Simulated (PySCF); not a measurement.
Run report: C$_{3}$H$_{7}$FGe, NMR shielding calculation

System: C$_{3}$H$_{7}$FGe.
Method: GIAO mPW1PW91/pcSseg-1 NMR shielding, non-relativistic, IEF-PCM benzene (PySCF 2.14.0).

The geometry comes from this level: GFN2-xTB. Figures and captions count atoms from 1; the log counts them from 0 in places.

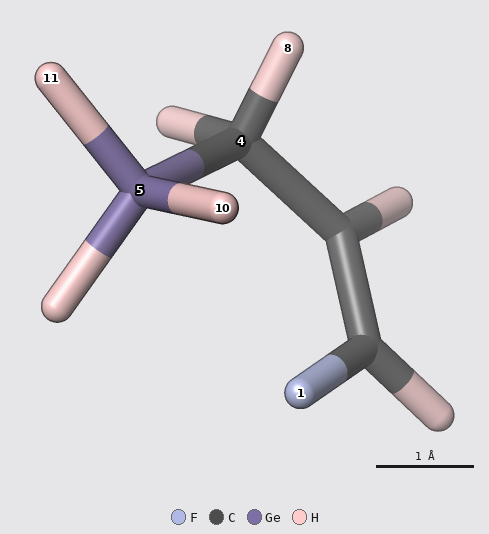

The structure as given in the input (stick view, seen at a tilt; atoms are numbered from 1 in the order of the input). Sticks mark near contacts. Bond lengths as drawn: C–C 1.32 to 1.49 Å, C–F 1.35 Å, C–Ge 1.98 Å, C–H 1.08 to 1.09 Å and Ge–H 1.49 to 1.50 Å.

**Input file**
```
{"job": {"xc": "mPW1PW91", "basis": "pcSseg-1", "solvent": "benzene", "kind": "nmr", "pop": false}, "charge": 0, "multiplicity": 1}
F     -0.906770     0.959051    -1.388883
C     -1.698402     0.493076    -0.393542
C     -1.199831    -0.193969     0.613045
C      0.234184    -0.547985     0.800802
Ge     1.537226     0.114029    -0.539564
H     -2.733618     0.755966    -0.545249
H     -1.891052    -0.535072     1.372281
H      0.549041    -0.192755     1.787313
H      0.315085    -1.639028     0.845504
H      1.592373     1.601233    -0.609118
H      2.884605    -0.359479    -0.070236
H      1.318358    -0.455754    -1.898381
```

The first line tells a small driver script what to run in PySCF; the rest is the geometry in Å.

Hardware: 1 CPU thread, shared host.

Launched with:
```bash
OMP_NUM_THREADS=1 python <driver script> task.json out
```

**The program's output**
```
coarse grid: 45560 points
cycle   1  E = -2295.1416949382  dE = -2.076e-01  |g| = 9.232e-01  |ddm| = 3.125e+00
cycle   2  E = -2295.1020136935  dE =  3.968e-02  |g| = 9.842e-01  |ddm| = 9.144e-01
cycle   3  E = -2295.2091555115  dE = -1.071e-01  |g| = 1.345e-01  |ddm| = 5.986e-01
cycle   4  E = -2295.2124359030  dE = -3.280e-03  |g| = 5.730e-02  |ddm| = 1.203e-01
cycle   5  E = -2295.2130742353  dE = -6.383e-04  |g| = 9.111e-03  |ddm| = 4.224e-02
cycle   6  E = -2295.2130881097  dE = -1.387e-05  |g| = 4.163e-03  |ddm| = 8.954e-03
cycle   7  E = -2295.2130911331  dE = -3.023e-06  |g| = 4.972e-04  |ddm| = 3.040e-03
final grid: 95872 points
cycle   8  E = -2295.2130716340  dE = -3.712e-08  |g| = 5.587e-04  |ddm| = 1.579e-03
cycle   9  E = -2295.2130716075  dE =  2.653e-08  |g| = 7.294e-04  |ddm| = 9.071e-04
cycle  10  E = -2295.2130716829  dE = -7.537e-08  |g| = 6.844e-05  |ddm| = 4.888e-04
cycle  11  E = -2295.2130716839  dE = -1.028e-09  |g| = 1.703e-05  |ddm| = 6.128e-05
cycle  12  E = -2295.2130716840  dE = -6.139e-11  |g| = 3.923e-06  |ddm| = 1.453e-05
```

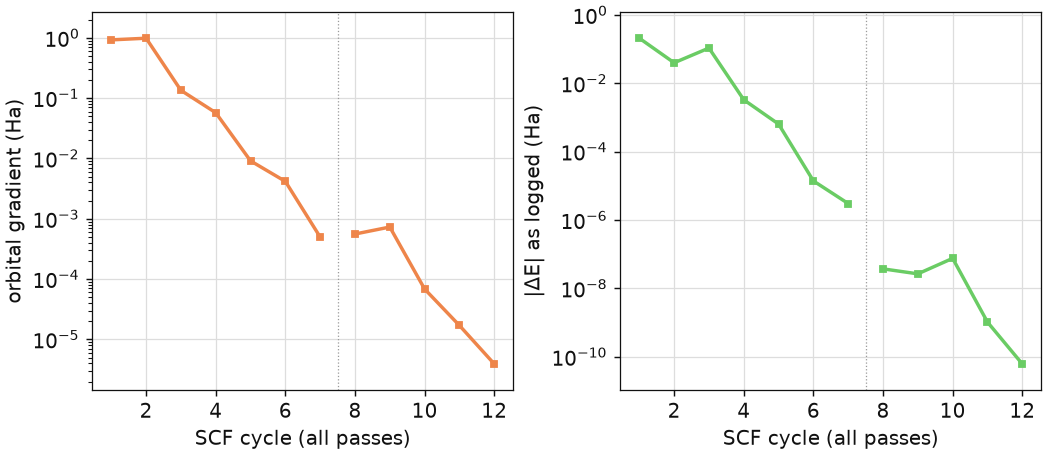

Convergence of the self-consistent field: orbital gradient and size of the energy change against the SCF cycle. The dotted line marks the change from a coarse to the final integration grid. The first 7 cycles use a coarse grid, the final grid takes over at cycle 8, and the field converges after 12 cycles in all.

```
converged SCF energy = -2295.2130716840

GIAO shielding tensors (ppm)
atom      isotropic    diamagn.    paramagn.     s11        s22        s33       span
  0 F      310.669     477.167    -166.498    218.307    289.367    424.333    206.026
  1 C       26.396     247.238    -220.842    -67.564     71.531     75.222    142.786
  2 C       69.138     257.154    -188.016    -36.122     90.254    153.281    189.403
  3 C      176.182     250.461     -74.279    160.381    179.442    188.723     28.342
  4 Ge    1550.756    2754.978   -1204.222   1492.022   1507.477   1652.770    160.748
  5 H       24.817      28.320      -3.503     21.866     25.518     27.067      5.201
  6 H       26.339      30.265      -3.926     23.731     26.145     29.141      5.410
  7 H       30.050      30.190      -0.140     24.404     28.327     37.418     13.013
  8 H       30.019      30.125      -0.106     24.434     28.195     37.426     12.992
  9 H       27.937      29.477      -1.540     21.357     23.530     38.926     17.569
 10 H       28.322      29.003      -0.681     21.390     23.056     40.521     19.131
 11 H       27.922      29.480      -1.558     21.322     23.502     38.944     17.622
```

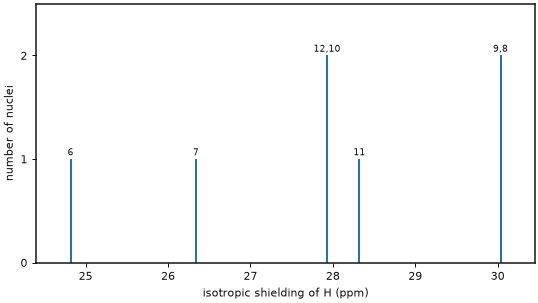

Isotropic shieldings of the hydrogen nuclei in this fixed geometry, labelled by atom number; shielding grows to the right, so chemical shift grows to the left. The least shielded is H6 (24.8 ppm), the most shielded H8 (30.0 ppm).

**Results in brief**

| quantity | value |
| --- | --- |
| outcome | converged |
| total energy | −2295.213072 hartree |
| HOMO | −7.42 eV |
| LUMO | 0.55 eV |
| dipole moment | 2.24 D |
| isotropic shielding, F | 310.7 ppm |
| isotropic shielding, C | 26.4 to 176.2 ppm |
| isotropic shielding, Ge | 1550.8 ppm |
| isotropic shielding, H | 24.8 to 30.0 ppm |
| wall time | 15 s |
| peak memory | 0.96 GiB |

**Remarks**

Spin–orbit coupling is left out, which matters for the heavy atoms.

Hardware used: one thread of Arm Neoverse V1. The machine was shared with other jobs.
